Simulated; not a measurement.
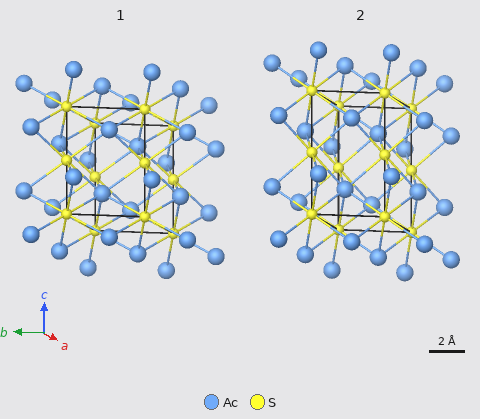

Two geometries of a crystal of AcS (built on the antiNiAs type) (coarse preliminary run), drawn at one scale. One is the start of a relaxation, the other its converged end. The picture is a ball-and-stick view of the cell of the calculation, seen from a free direction.

Method: DFT LDA, scalar-relativistic, plane waves, PAW. Settings: plane-wave cutoff 600 eV; k-point mesh 6 × 6 × 4; occupations gaussian; smearing width 0.05 eV; no spin polarisation; cell relaxed at fixed volume; force threshold 0.04 eV/Å; at most 40 steps.

Which geometry has the lower energy?

Answer. Structure 2 is the relaxed one. The atoms keep their places relative to the cell (all moves are under 0.005 Å). The drawn cell changes at constant volume: a = b 4.614 → 4.303 Å (−6.8 %), c 6.431 → 7.397 Å (+15.0 %). Some distances before and after: Ac–S 3.112 → 3.097 Å. Bond angles that change, for instance: S–Ac–S 62.2° → 73.3°, Ac–S–Ac 95.7° → 88.0°, S–Ac–S 95.7° → 88.0°. The space group stays P6_3/mmc (No. 194). Over 3 accepted moves (4 points after the start) the energy falls by 0.676 eV per cell of the calculation. All forces vanish by symmetry, so only the cell relaxes. The pressure goes from −5.44 to −6.19 GPa. The SCF was repeated once at an unchanged geometry on a basis and grid sized afresh for the cell, which shifted the energy by 0.6 meV per cell of the calculation at most.

Timing: the LDA fixed-volume relaxation behind this (4 atoms in its input) needed 23 s of wall time on 4 threads (processor not recorded). The program was a development build.
